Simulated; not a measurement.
Geometry relaxation of GaH2Cl3O (part 1 of 2)

The run: geometry relaxation of GaH2Cl3O. Method and program: RKS PBE0-D4/def2-SVP.

The input holds or restrains some coordinates. It belongs to a series of runs on one base structure; here: pulled along the bonds that form and break, towards end B. Figures and captions count atoms from 1; the log counts them from 0 in places.

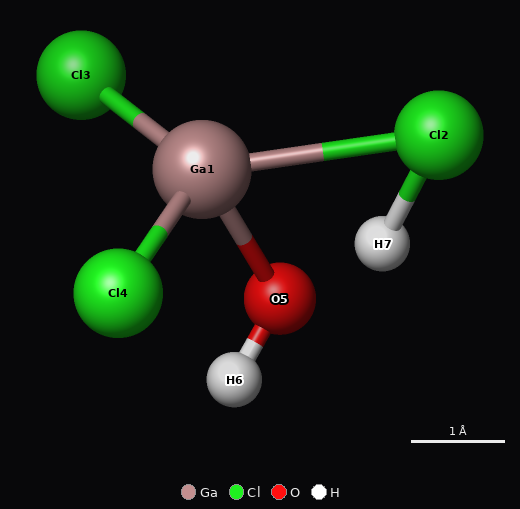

*The structure as given in the input (ball-and-stick view, seen at a tilt; atoms are numbered from 1 in the order of the input). Sticks mark near contacts.*

Bond lengths as drawn: Cl–Ga 2.24 to 2.59 Å, Cl–H 1.61 Å, Ga–O 2.09 Å and H–O 1.01 Å.

Results in brief:

```csv
quantity,value
outcome,converged under the restraints of the input
total energy,−91988.4478 eV
mean-field energy,−91988.2629 eV
"largest force (length of the vector) at the end, held atoms and coordinates included",1.186 eV/Å
hardware,"2 threads of Arm Neoverse V2, 24 GiB of memory available, shared host"
wall time,29 s (CPU time 55 s)
peak memory,0.29 GiB
```

Input:
```yaml
crystal:
  periodic: [false, false, false]
  atoms:
    - { symbol: Ga, position_ang: [0.0, 0.0, 0.0] }
    - { symbol: Cl, position_ang: [0.0, 0.0, 2.59] }
    - { symbol: Cl, position_ang: [1.9398, 0.0, -1.12] }
    - { symbol: Cl, position_ang: [-1.9398, 0.0, -1.12] }
    - { symbol: O, position_ang: [0.0874, -1.9815, 0.659] }
    - { symbol: H, position_ang: [-0.4591, -2.5661, 0.0429] }
    - { symbol: H, position_ang: [0.0624, -1.4154, 1.8346] }
basis:
  gaussian: { orbitals: def2-SVP }
hamiltonian:
  xc: pbe0
  dispersion: d4
relax:
  f_tol: 0.15
  max_steps: 25
  restrain:
    - { distance: [0, 4], at: 1.79, k: 30.0 }
    - { distance: [6, 1], at: 1.37, k: 30.0 }
    - { distance: [0, 1], at: 3.44, k: 30.0 }
    - { distance: [6, 4], at: 2.21, k: 30.0 }
output:
  orbitals: {}
```

Launch command:
```bash
dft run input.yaml --threads 2 --pin off --max-ram 3072MiB --backend cpu --events-out ev --progress --plain --runs-dir out
```

What the program printed:
```
The last accepted step is kept in [file] (removed where the run ends without a failure and the disk answers)
Engine: dft, aarch64-unknown-linux-gnu
Functional definition: PBE0
  parameter a = 0.25
  parameter kappa = 0.804
  parameter beta = 0.06672455060314922
  exchange = (1 - a)*pbe_x(kappa = kappa, mu = beta*pi^2/3) + a*exact_x
  correlation = pbe_c(beta = beta)
1086 factors; integrals over basis functions are off by at most 3.4e-4 eV
mean field evaluation 1: about -91982.7795 eV, gradient 5.1e1 eV
mean field evaluation 2: about -91941.3250 eV, gradient 1.4e2 eV
mean field evaluation 4: about -91987.3429 eV, gradient 1.0e1 eV
mean field evaluation 8: about -91987.5483 eV, gradient 5.0e-1 eV
mean field evaluation 16: about -91987.5488 eV, gradient 3.3e-5 eV
mean field -91987.54876305 eV, -3380.4800656420 hartree, gradient 3.3e-5 eV, S^2 0.000000; 0 other end points of the search recorded, 0 dependent functions left out
the calculation of the forces begins
reference -91987.54878990 eV, -3380.4800666288 hartree; 46, 46 occupied and 64, 64 virtual orbitals, 1086 factors
relax step   1: F+E_penalty+E_count = -91987.74322237 eV  Δ(F+E_penalty+E_count) = +0.000e0 eV  max|allowed force component| = 2.625e0 eV/Å  E_restraint = 25.30458963 eV  max|allowed force component, restraints' pulls added| = 2.771e1 eV/Å  Δτ_max = 0.0000 Å  (27 SCF iters, accepted)
  distance Ga 0 - O 4 = 2.0900 Å
  distance H 6 - Cl 1 = 1.6056 Å
  distance Ga 0 - Cl 1 = 2.5900 Å
  distance H 6 - O 4 = 1.3050 Å
these checks for a lower state are left out or cut short: starts, cluster_reference, orbital_swaps, neighbouring_geometries, increment
1086 factors; integrals over basis functions are off by at most 4.8e-4 eV
mean field -91987.46160633 eV, -3380.4768626917 hartree, gradient 2.6e-5 eV, S^2 0.000000; 0 other end points of the search recorded, 0 dependent functions left out
the calculation of the forces begins
reference -91987.46163365 eV, -3380.4768636957 hartree; 46, 46 occupied and 64, 64 virtual orbitals, 1086 factors
relax step   2: F+E_penalty+E_count = -91987.65323293 eV  Δ(F+E_penalty+E_count) = +8.999e-2 eV  max|allowed force component| = 2.958e0 eV/Å  E_restraint = 9.94413607 eV  max|allowed force component, restraints' pulls added| = 1.862e1 eV/Å  Δτ_max = 0.1977 Å  (32 SCF iters, accepted)
  distance Ga 0 - O 4 = 1.9762 Å
  distance H 6 - Cl 1 = 1.4992 Å
  distance Ga 0 - Cl 1 = 2.9384 Å
  distance H 6 - O 4 = 1.6101 Å
these checks for a lower state are left out or cut short: starts, cluster_reference, orbital_swaps, neighbouring_geometries, increment
1086 factors; integrals over basis functions are off by at most 8.4e-4 eV
mean field evaluation 32: about -91987.6590 eV, gradient 2.3e-5 eV
mean field -91987.65897460 eV, -3380.4841158417 hartree, gradient 2.3e-5 eV, S^2 0.000000; 0 other end points of the search recorded, 0 dependent functions left out
the calculation of the forces begins
reference -91987.65900209 eV, -3380.4841168520 hartree; 46, 46 occupied and 64, 64 virtual orbitals, 1086 factors
relax step   3: F+E_penalty+E_count = -91987.84717210 eV  Δ(F+E_penalty+E_count) = -1.939e-1 eV  max|allowed force component| = 2.541e0 eV/Å  E_restraint = 2.21948183 eV  max|allowed force component, restraints' pulls added| = 8.231e0 eV/Å  Δτ_max = 0.1948 Å  (31 SCF iters, accepted)
  distance Ga 0 - O 4 = 1.8649 Å
  distance H 6 - Cl 1 = 1.3776 Å
  distance Ga 0 - Cl 1 = 3.1828 Å
  distance H 6 - O 4 = 1.9340 Å
these checks for a lower state are left out or cut short: starts, cluster_reference, orbital_swaps, neighbouring_geometries, increment
1086 factors; integrals over basis functions are off by at most 1.0e-3 eV
mean field -91987.93831185 eV, -3380.4943812966 hartree, gradient 1.6e-5 eV, S^2 0.000000; 0 other end points of the search recorded, 0 dependent functions left out
the calculation of the forces begins
reference -91987.93833988 eV, -3380.4943823266 hartree; 46, 46 occupied and 64, 64 virtual orbitals, 1086 factors
relax step   4: F+E_penalty+E_count = -91988.12065876 eV  Δ(F+E_penalty+E_count) = -2.735e-1 eV  max|allowed force component| = 8.046e-1 eV/Å  E_restraint = 0.05714784 eV  max|allowed force component, restraints' pulls added| = 1.336e0 eV/Å  Δτ_max = 0.1946 Å  (28 SCF iters, accepted)
  distance Ga 0 - O 4 = 1.7774 Å
  distance H 6 - Cl 1 = 1.3235 Å
  distance Ga 0 - Cl 1 = 3.4113 Å
  distance H 6 - O 4 = 2.1843 Å
these checks for a lower state are left out or cut short: starts, cluster_reference, orbital_swaps, neighbouring_geometries, increment
1086 factors; integrals over basis functions are off by at most 9.7e-4 eV
mean field -91988.12515165 eV, -3380.5012475326 hartree, gradient 1.8e-5 eV, S^2 0.000000; 0 other end points of the search recorded, 0 dependent functions left out
the calculation of the forces begins
reference -91988.12517950 eV, -3380.5012485560 hartree; 46, 46 occupied and 64, 64 virtual orbitals, 1086 factors
relax step   5: F+E_penalty+E_count = -91988.30897555 eV  Δ(F+E_penalty+E_count) = -1.883e-1 eV  max|allowed force component| = 1.170e0 eV/Å  E_restraint = 0.03063154 eV  max|allowed force component, restraints' pulls added| = 1.635e0 eV/Å  Δτ_max = 0.2000 Å  (30 SCF iters, accepted)
  distance Ga 0 - O 4 = 1.7778 Å
  distance H 6 - Cl 1 = 1.3353 Å
  distance Ga 0 - Cl 1 = 3.4244 Å
  distance H 6 - O 4 = 2.1889 Å
these checks for a lower state are left out or cut short: starts, cluster_reference, orbital_swaps, neighbouring_geometries, increment
1086 factors; integrals over basis functions are off by at most 8.3e-4 eV
mean field -91988.16944292 eV, -3380.5028752065 hartree, gradient 8.5e-6 eV, S^2 0.000000; 0 other end points of the search recorded, 0 dependent functions left out
the calculation of the forces begins
reference -91988.16947075 eV, -3380.5028762292 hartree; 46, 46 occupied and 64, 64 virtual orbitals, 1086 factors
relax step   6: F+E_penalty+E_count = -91988.35373319 eV  Δ(F+E_penalty+E_count) = -4.476e-2 eV  max|allowed force component| = 1.514e0 eV/Å  E_restraint = 0.00192100 eV  max|allowed force component, restraints' pulls added| = 1.417e0 eV/Å  Δτ_max = 0.1950 Å  (29 SCF iters, accepted)
  distance Ga 0 - O 4 = 1.7890 Å
  distance H 6 - Cl 1 = 1.3663 Å
  distance Ga 0 - Cl 1 = 3.4388 Å
  distance H 6 - O 4 = 2.2206 Å
these checks for a lower state are left out or cut short: starts, cluster_reference, orbital_swaps, neighbouring_geometries, increment
1086 factors; integrals over basis functions are off by at most 9.5e-4 eV
mean field -91988.23979556 eV, -3380.5054606183 hartree, gradient 1.1e-5 eV, S^2 0.000000; 0 other end points of the search recorded, 0 dependent functions left out
the calculation of the forces begins
reference -91988.23982324 eV, -3380.5054616356 hartree; 46, 46 occupied and 64, 64 virtual orbitals, 1086 factors
relax step   7: F+E_penalty+E_count = -91988.42572964 eV  Δ(F+E_penalty+E_count) = -7.200e-2 eV  max|allowed force component| = 9.703e-1 eV/Å  E_restraint = 0.02205150 eV  max|allowed force component, restraints' pulls added| = 3.414e-1 eV/Å  Δτ_max = 0.1720 Å  (27 SCF iters, accepted)
  distance Ga 0 - O 4 = 1.7870 Å
  distance H 6 - Cl 1 = 1.3337 Å
  distance Ga 0 - Cl 1 = 3.4328 Å
  distance H 6 - O 4 = 2.2004 Å
these checks for a lower state are left out or cut short: starts, cluster_reference, orbital_swaps, neighbouring_geometries, increment
1086 factors; integrals over basis functions are off by at most 9.5e-4 eV
mean field evaluation 64: about -91988.2362 eV, gradient 1.4e-1 eV
mean field -91988.24005057 eV, -3380.5054699898 hartree, gradient 1.1e-5 eV, S^2 0.000000; 0 other end points of the search recorded, 0 dependent functions left out
the calculation of the forces begins
reference -91988.24007823 eV, -3380.5054710064 hartree; 46, 46 occupied and 64, 64 virtual orbitals, 1086 factors
relax step   8: F+E_penalty+E_count = -91988.42487930 eV  Δ(F+E_penalty+E_count) = +8.503e-4 eV  max|allowed force component| = 1.146e0 eV/Å  E_restraint = 0.01171121 eV  max|allowed force component, restraints' pulls added| = 5.079e-1 eV/Å  Δτ_max = 0.1518 Å  (28 SCF iters, accepted)
  distance Ga 0 - O 4 = 1.7871 Å
  distance H 6 - Cl 1 = 1.3426 Å
  distance Ga 0 - Cl 1 = 3.4374 Å
  distance H 6 - O 4 = 2.2062 Å
these checks for a lower state are left out or cut short: starts, cluster_reference, orbital_swaps, neighbouring_geometries, increment
1086 factors; integrals over basis functions are off by at most 1.0e-3 eV
mean field -91988.26288284 eV, -3380.5063090604 hartree, gradient 7.8e-6 eV, S^2 0.000000; 0 other end points of the search recorded, 0 dependent functions left out
the calculation of the forces begins
reference -91988.26291051 eV, -3380.5063100773 hartree; 46, 46 occupied and 64, 64 virtual orbitals, 1086 factors
relax step   9: F+E_penalty+E_count = -91988.44781446 eV  Δ(F+E_penalty+E_count) = -2.294e-2 eV  max|allowed force component| = 9.985e-1 eV/Å  E_restraint = 0.01949347 eV  max|allowed force component, restraints' pulls added| = 8.411e-2 eV/Å  Δτ_max = 0.0914 Å  (27 SCF iters, accepted)
```

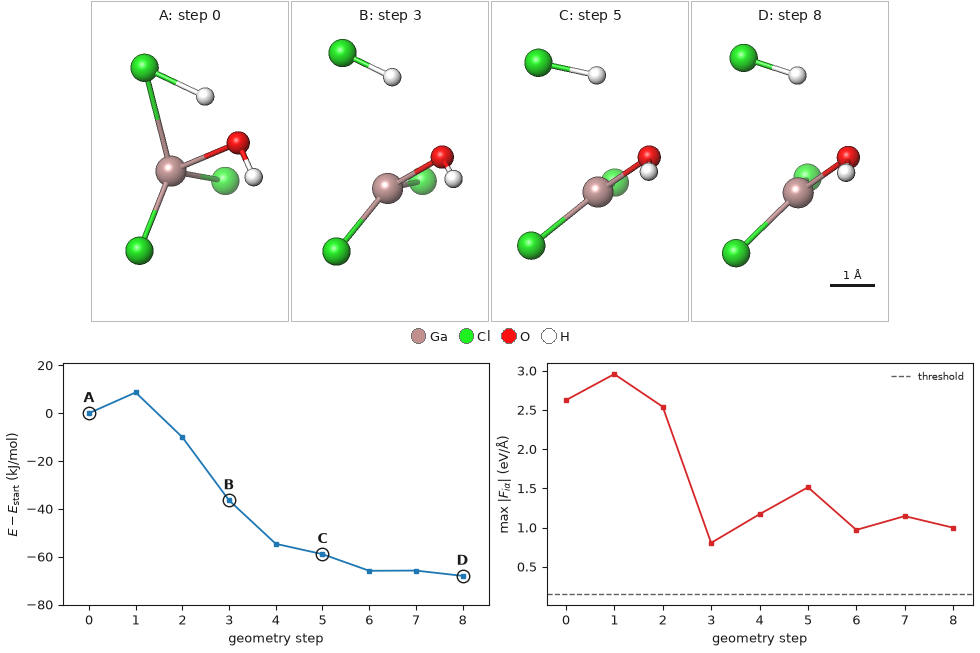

*Frames of the restrained relaxation (ball-and-stick view, seen at an oblique angle) above the curves, on which the letters mark them (the first geometry is step 0 here and step 1 in the log).*
